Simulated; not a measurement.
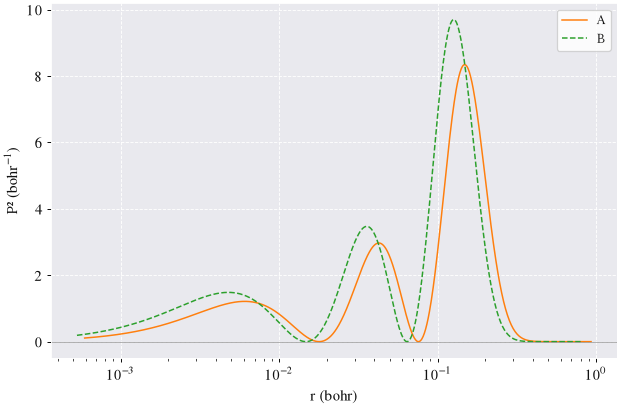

Two nuclei with the same 20 electrons, [Ar] 3d2 (high spin), were computed: Am⁷⁵⁺; At⁶⁵⁺. Computed with the in-house radial solver: scalar-relativistic Kohn-Sham, PBE, spin-polarised, spherical densities, finite nucleus.

The plot shows P² of the 3s down orbital in both runs (large components where relativistic).

Question: Which curve belongs to which run?

Answer: A is At⁶⁵⁺ (⟨r⟩ = 0.157 bohr, eigenvalue −8587 eV); B is Am⁷⁵⁺ (⟨r⟩ = 0.134 bohr, eigenvalue −11.57 keV). The larger nuclear charge pulls the orbital in.

Timing: of two timed runs behind this, the shorter took 0.11 s of wall time and the longer 0.12 s, on one thread (processor not recorded).
